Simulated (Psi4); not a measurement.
## Run report: SiH$_{3}$Cl, geometry relaxation (part 1 of 3)

The run: geometry relaxation of SiH$_{3}$Cl. Method and program: B97-3c/def2-mTZVP, RKS (Psi4 1.11).

The geometry comes from this level: PBE0-D4/def2-TZVP.

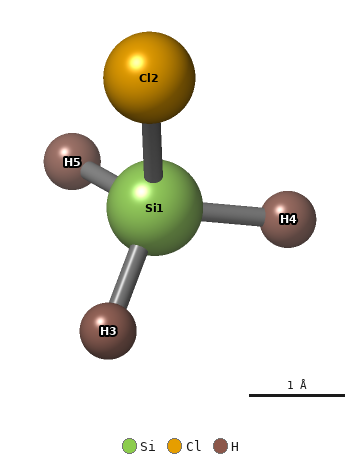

Fig. 1: The input geometry (ball-and-stick view, seen at an oblique angle; atoms are numbered from 1 in the order of the input). Bond lengths as drawn: Cl–Si 2.05 Å and H–Si 1.48 Å.

The input (calc.inp):
```
memory 1600 mb

molecule system {
  0 1
  Si
  Cl 1 2.053528
  H 1 1.480811 2 108.52006
  H 1 1.480713 3 110.40053 2 118.82183
  H 1 1.480741 4 110.40279 3 -122.35535
}

set globals {
  geom_maxiter 60
}

E, wfn = optimize('b97-3c', return_wfn=True)
```

Command:
```bash
psi4 -i calc.inp -o calc.out -n 1
```

The program's output:
```
Psi4 1.11 release

gradient() will perform analytic gradient computation.

   => Loading Basis Set <=

    Name: DEF2-MTZVP
    Role: ORBITAL
    Keyword: BASIS

   => B973C: Empirical Dispersion <=

        s6 =       1.000000
        s8 =       1.500000
        a1 =       0.370000
        a2 =       4.100000
        s9 =       1.000000

         ---------------------------------------------------------
                                   SCF
                              RKS Reference
                        1 Threads,   1525 MiB Core
         ---------------------------------------------------------

  ==> Geometry <==

    Molecular point group: c1
    Full point group: C1

    Geometry (in Angstrom), charge = 0, multiplicity = 1:

       Center              X                  Y                   Z               Mass
    ------------   -----------------  -----------------  -----------------  -----------------
         SI           0.000000030631    -0.000002902319    -1.066969529724    27.976926534650
         CL           0.000000030631    -0.000002902319     0.986558470276    34.968852682000
         H            0.000000030631     1.404120604809    -1.537329386059     1.007825032230
         H           -1.215919351394    -0.701939110170    -1.537433773733     1.007825032230
         H            1.215917407621    -0.702000224364    -1.537435895425     1.007825032230

  Running in c1 symmetry.

  Rotational constants: A =      2.82833  B =      0.22178  C =      0.22178 [cm^-1]
  Rotational constants: A =  84791.29882  B =   6648.76071  C =   6648.74146 [MHz]
  Nuclear repulsion =   86.337215321906783

  Charge       = 0
  Multiplicity = 1
  Electrons    = 34
  Nalpha       = 17
  Nbeta        = 17

  ==> Algorithm <==

  SCF Algorithm Type is DF.
  DIIS enabled.
  MOM disabled.
  Fractional occupation disabled.
  Guess Type is SAD.
  Energy threshold   = 1.00e-08
  Density threshold  = 1.00e-08
  Integral threshold = 1.00e-12

  ==> Primary Basis <==

  Basis Set: DEF2-MTZVP
    Blend: DEF2-MTZVP
    Number of shells: 29
    Number of basis functions: 53
    Number of Cartesian functions: 55
    Spherical Harmonics?: true
    Max angular momentum: 2

  ==> DFT Potential <==

   => LibXC <=

    Version 7.1.2

   => Composite Functional: B973C <=

    Deriv               =              1
    GGA                 =           TRUE
    Meta                =          FALSE

    Exchange Hybrid     =          FALSE
    MP2 Hybrid          =          FALSE

   => Exchange-Correlation Functionals <=

   => LibXC Density Thresholds  <==

    XC_GGA_XC_B97_3C:  1.00E-14

   => Molecular Quadrature <=

    Radial Scheme          =       TREUTLER
    Pruning Scheme         =           NONE
    Nuclear Scheme         =       TREUTLER

    Blocking Scheme        =         OCTREE
    BS radius alpha        =              1
    Pruning alpha          =              1
    Radial Points          =             75
    Spherical Points       =            302
    Total Points           =         108423
    Total Blocks           =            867
    Max Points             =            256
    Max Functions          =             53
    Weights Tolerance      =       1.00E-15

   => Loading Basis Set <=

    Name: (DEF2-MTZVP AUX)
    Role: JKFIT
    Keyword: DF_BASIS_SCF

  ==> Integral Setup <==

  DFHelper Memory: AOs need 0.008 GiB; user supplied 0.981 GiB.
  SCF_SUBTYPE=INCORE selected. In-core MEM_DF algorithm will be used.
  Using in-core AOs.

  ==> MemDFJK: Density-Fitted J/K Matrices <==

    J tasked:                   Yes
    K tasked:                    No
    wK tasked:                   No
    Memory [MiB]:              1004
    Algorithm:                 Core
    Schwarz Cutoff:           1E-12
    Mask sparsity (%):       0.9256
    Fitting Condition:        1E-10

   => Auxiliary Basis Set <=

  Basis Set: (DEF2-MTZVP AUX)
    Blend: DEF2-UNIVERSAL-JKFIT
    Number of shells: 94
    Number of basis functions: 310
    Number of Cartesian functions: 370
    Spherical Harmonics?: true
    Max angular momentum: 4

  Cached 100.0% of DFT collocation blocks in 0.137 [GiB].

  Minimum eigenvalue in the overlap matrix is 9.8952229919E-03.
  Reciprocal condition number of the overlap matrix is 2.1037249183E-03.
    Using symmetric orthogonalization.

  ==> Pre-Iterations <==

  SCF Guess: Superposition of Atomic Densities via on-the-fly atomic UHF (no occupation information).

   -------------------------
    Irrep   Nso     Nmo
   -------------------------
     A         53      53
   -------------------------
    Total      53      53
   -------------------------

  ==> Iterations <==

                           Total Energy        Delta E     RMS |[F,P]|

   @DF-RKS iter SAD:  -751.17547905006950   -7.51175e+02   0.00000e+00
   @DF-RKS iter   1:  -751.34901362901826   -1.73535e-01   6.87779e-03 DIIS/ADIIS
   @DF-RKS iter   2:  -751.37222531067505   -2.32117e-02   5.51378e-03 DIIS/ADIIS
   @DF-RKS iter   3:  -751.41253208209241   -4.03068e-02   7.93129e-04 DIIS/ADIIS
   @DF-RKS iter   4:  -751.41371574869913   -1.18367e-03   7.63544e-05 DIIS
   @DF-RKS iter   5:  -751.41372634098127   -1.05923e-05   1.66973e-05 DIIS
   @DF-RKS iter   6:  -751.41372680337827   -4.62397e-07   4.74118e-06 DIIS
   @DF-RKS iter   7:  -751.41372682697738   -2.35991e-08   1.75794e-06 DIIS
   @DF-RKS iter   8:  -751.41372683250268   -5.52529e-09   2.98593e-07 DIIS
   @DF-RKS iter   9:  -751.41372683269117   -1.88493e-10   1.33836e-08 DIIS
   @DF-RKS iter  10:  -751.41372683268878    2.38742e-12   1.60712e-09 DIIS
  Energy and wave function converged.

  ==> Post-Iterations <==

   Electrons on quadrature grid:
      Ntotal   =   34.0000005991 ; deviation = 5.991e-07

    Orbital Energies [Eh]
    ---------------------

    Doubly Occupied:

       1A   -100.631673     2A    -65.438477     3A     -9.218937
       4A     -7.051790     5A     -7.043978     6A     -7.043977
       7A     -5.134975     8A     -3.551268     9A     -3.547165
      10A     -3.547165    11A     -0.759597    12A     -0.502120
      13A     -0.358814    14A     -0.348238    15A     -0.348230
      16A     -0.280864    17A     -0.280859

    Virtual:

      18A     -0.029164    19A      0.022590    20A      0.023265
      21A      0.023280    22A      0.139775    23A      0.139777
      24A      0.153846    25A      0.208755    26A      0.302567
      27A      0.313420    28A      0.313423    29A      0.358731
      30A      0.358738    31A      0.374196    32A      0.503713
      33A      0.503723    34A      0.624141    35A      0.627803
      36A      0.627805    37A      0.728324    38A      0.773446
      39A      0.773460    40A      0.844656    41A      0.844686
      42A      1.141140    43A      1.250655    44A      1.250662
      45A      1.314531    46A      2.182491    47A      2.182494
      48A      2.221476    49A      2.291670    50A      2.291681
      51A      2.346884    52A      9.270342    53A     24.164138

    Final Occupation by Irrep:
              A
    DOCC [    17 ]
    NA   [    17 ]
    NB   [    17 ]

  @DF-RKS Final Energy:  -751.41372683268878

   => Energetics <=

    Nuclear Repulsion Energy =             86.3372153219067826
    One-Electron Energy =               -1210.5361703593957827
    Two-Electron Energy =                 422.9780357127645516
    DFT Exchange-Correlation Energy =     -50.1775065108804554
    Empirical Dispersion Energy =          -0.0153009970838877
    VV10 Nonlocal Energy =                  0.0000000000000000
    Total Energy =                       -751.4137268326887806

Computation Completed

Properties will be evaluated at   0.000000,   0.000000,   0.000000 [a0]

Properties computed using the SCF density matrix

 Multipole Moments:

 ------------------------------------------------------------------------------------
     Multipole            Electronic (a.u.)      Nuclear  (a.u.)        Total (a.u.)
 ------------------------------------------------------------------------------------

 L = 1.  Multiply by 2.5417464519 to convert [e a0] to [Debye]
 Dipole X            :         -0.0000006           -0.0000018           -0.0000024
 Dipole Y            :         -0.0002558            0.0001725           -0.0000833
 Dipole Z            :          4.6392747           -5.2501854           -0.6109107
 Magnitude           :                                                    0.6109107

 ------------------------------------------------------------------------------------

	total time  =          2 seconds =       0.03 minutes

         ------------------------------------------------------------
                                   SCF GRAD
         ------------------------------------------------------------

  ==> Geometry <==

    Molecular point group: c1
    Full point group: C1

    Geometry (in Angstrom), charge = 0, multiplicity = 1:

       Center              X                  Y                   Z               Mass
    ------------   -----------------  -----------------  -----------------  -----------------
         SI           0.000000030631    -0.000002902319    -1.066969529724    27.976926534650
         CL           0.000000030631    -0.000002902319     0.986558470276    34.968852682000
         H            0.000000030631     1.404120604809    -1.537329386059     1.007825032230
         H           -1.215919351394    -0.701939110170    -1.537433773733     1.007825032230
         H            1.215917407621    -0.702000224364    -1.537435895425     1.007825032230

  Nuclear repulsion =   86.337215321906783

  ==> Basis Set <==

  Basis Set: DEF2-MTZVP
    Blend: DEF2-MTZVP
    Number of shells: 29
    Number of basis functions: 53
    Number of Cartesian functions: 55
    Spherical Harmonics?: true
    Max angular momentum: 2

  ==> DFJKGrad: Density-Fitted SCF Gradients <==

    Gradient:                    1
    J tasked:                  Yes
    K tasked:                   No
    wK tasked:                  No
    Integrals threads:           1
    Memory [MiB]:             1144
    Schwarz Cutoff:          1E-12
    Fitting Condition:       1E-10

   => Auxiliary Basis Set <=

  Basis Set: (DEF2-MTZVP AUX)
    Blend: DEF2-UNIVERSAL-JKFIT
    Number of shells: 94
    Number of basis functions: 310
    Number of Cartesian functions: 370
    Spherical Harmonics?: true
    Max angular momentum: 4

   => Molecular Quadrature <=

    Radial Scheme          =       TREUTLER
    Pruning Scheme         =           NONE
    Nuclear Scheme         =       TREUTLER

    Blocking Scheme        =         OCTREE
    BS radius alpha        =              1
    Pruning alpha          =              1
    Radial Points          =             75
    Spherical Points       =            302
    Total Points           =         108423
    Total Blocks           =            867
    Max Points             =            256
    Max Functions          =             53
    Weights Tolerance      =       1.00E-15

  -Total Gradient:
     Atom            X                  Y                   Z
    ------   -----------------  -----------------  -----------------
       1       -0.000007307675    -0.000032873813     0.005455611693
       2        0.000000272454     0.000003313286    -0.006190111291
       3       -0.000003655219     0.001339652338     0.000182244699
       4       -0.001131149855    -0.000650877629     0.000188768882
       5        0.001137888813    -0.000656336253     0.000184282208

	total time  =          1 seconds =       0.02 minutes

    			-----------------------------------------

    			 OPTKING 3.0: for geometry optimizations

    			        with contributions from

    			-----------------------------------------

	                            ===> Fragment 1 <==

	 Z (Atomic Numbers)          Masses                          Geom
	      14.000000            27.976927          0.00000006 -0.00000548 -2.01628020
	      17.000000            34.968853          0.00000006 -0.00000548  1.86432532
	       1.000000             1.007825          0.00000006  2.65340339 -2.90513150
	       1.000000             1.007825         -2.29775456 -1.32647267 -2.90532877
	       1.000000             1.007825          2.29775089 -1.32658816 -2.90533278

	 - Coordinate -           - BOHR/RAD -       - ANG/DEG -
	 R(1,2)           =         3.880606           2.053528
	 R(1,3)           =         2.798327           1.480811
	 R(1,4)           =         2.798142           1.480713
	 R(1,5)           =         2.798195           1.480741
	 B(2,1,3)         =         1.894032         108.520060
	 B(2,1,4)         =         1.894129         108.525590
	 B(2,1,5)         =         1.894124         108.525314
	 B(3,1,4)         =         1.926853         110.400530
	 B(3,1,5)         =         1.926887         110.402492
	 B(4,1,5)         =         1.926892         110.402790
	 O(2,1,3,4)       =         0.980455          56.175946
	 O(2,1,3,5)       =        -0.980444         -56.175276
	 O(2,1,4,5)       =         0.980344          56.169602
	 O(3,1,2,4)       =        -0.963507         -55.204909
	 O(3,1,2,5)       =         0.963476          55.203080
	 O(3,1,4,5)       =        -0.913688         -52.350458
	 O(4,1,2,3)       =         0.963461          55.202242
	 O(4,1,2,5)       =        -0.963377         -55.197450
	 O(4,1,3,5)       =         0.913685          52.350314
	 O(5,1,2,3)       =        -0.963431         -55.200548
	 O(5,1,2,4)       =         0.963380          55.197583
	 O(5,1,3,4)       =        -0.913669         -52.349368
```

The Psi4 run behind this (5 atoms in its input) took 7.5 s of wall time on one thread of AMD EPYC 9R45 (Zen 5). The host was shared with other jobs.
